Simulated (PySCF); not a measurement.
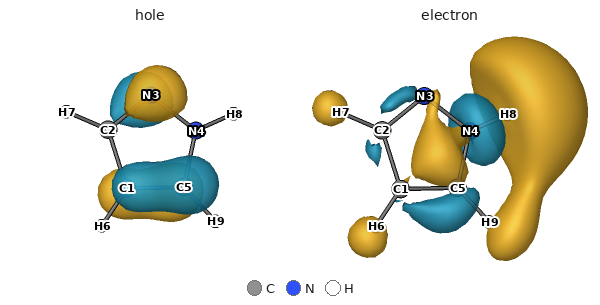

*C$_{3}$H$_{4}$N$_{2}$, SMILES `c1cn[nH]c1`. Leading natural transition orbital pair of S₃ (TDA singlet states); the surfaces enclose about 70 % of each orbital's density.*

Level of theory: B3LYP/6-31G* (PySCF), at a geometry from GFN2-xTB. No frequency check shows the geometry to be a minimum. Without diffuse functions Rydberg states are missing, so the states' numbers hold for this basis only.

Input

```python
import numpy as np
from pyscf import gto, scf, dft, tdscf
from pyscf.scf import atom_ks, atom_hf
from scipy.linalg import block_diag

def solve(mol, dm0=None, hcore=None):
    mf = (dft.UKS if mol.spin else dft.RKS)(mol, xc='b3lyp')
    mf.grids.level = 3
    mf = mf.density_fit(auxbasis='def2-universal-jkfit')
    mf.conv_tol, mf.max_cycle = 1e-8, 80
    if hcore is not None:
        mf.get_hcore = lambda *args: hcore
    mf.kernel(dm0)
    if not mf.converged:
        mf = mf.newton().run(mf.mo_coeff, mf.mo_occ, max_cycle=30)
    assert mf.converged, 'SCF not converged'
    return mf

mol = gto.M(atom='''
C      0.72207     0.94657     0.00000
C      1.08394    -0.40937     0.00000
N      0.01842    -1.18395     0.00000
N     -1.02381    -0.35949     0.00000
C     -0.65170     0.93694     0.00000
H      1.37184     1.79692     0.00000
H      2.06599    -0.83797     0.00000
H     -1.95915    -0.73409     0.00000
H     -1.36685     1.73438     0.00000
''', basis='6-31g*', charge=0, spin=0, verbose=4)
mf = solve(mol)
td = mf.TDA()
td.nstates, td.singlet, td.conv_tol = 4, True, 1e-5
td.kernel()
td.analyze()
x, y = np.array([p[0] for p in td.xy]), np.array([p[1] + 0 * p[0] for p in td.xy])
f, mu = td.oscillator_strength(), td.transition_dipole()
nto = [td.get_nto(state=i + 1, verbose=4) for i in range(len(td.e))]
# spherically averaged free atoms, for the promolecule
atm = atom_ks.get_atm_nrks(mol, xc='b3lyp')
pro = block_diag(*[(atm[a[0]][2] * atm[a[0]][3]) @ atm[a[0]][2].T for a in mol._atom])
np.savez('result.npz', e=td.e, f=f, ok=td.converged, w=[n[0] for n in nto], nto=[n[1] for n in nto], x=x, y=y, c=mf.mo_coeff, occ=mf.mo_occ, eps=mf.mo_energy, pro=pro, mu=mu)
```

Launched as:

```sh
OMP_NUM_THREADS=1 python input.py
```

The run took 20 s on 1 thread of AMD EPYC 9R45 96-Core Processor (Zen 5) (shared host), peak memory 0.48 GiB.

Question: Characterise the state.

Answer: 7.62 eV (163 nm), f = 0.000 (very weak), π → σ*, charge transfer, whose energy this functional puts too low; the leading pair carries 100 %; hole on C5 (31 %), N3 (30 %) and C1 (23 %), electron on H8 (51 %), N4 (23 %) and C5 (7 %); their centroids lie 1.8 Å apart. In canonical orbitals it is mainly HOMO → LUMO+1 (99 %). The HOMO–LUMO gap is 7.42 eV.
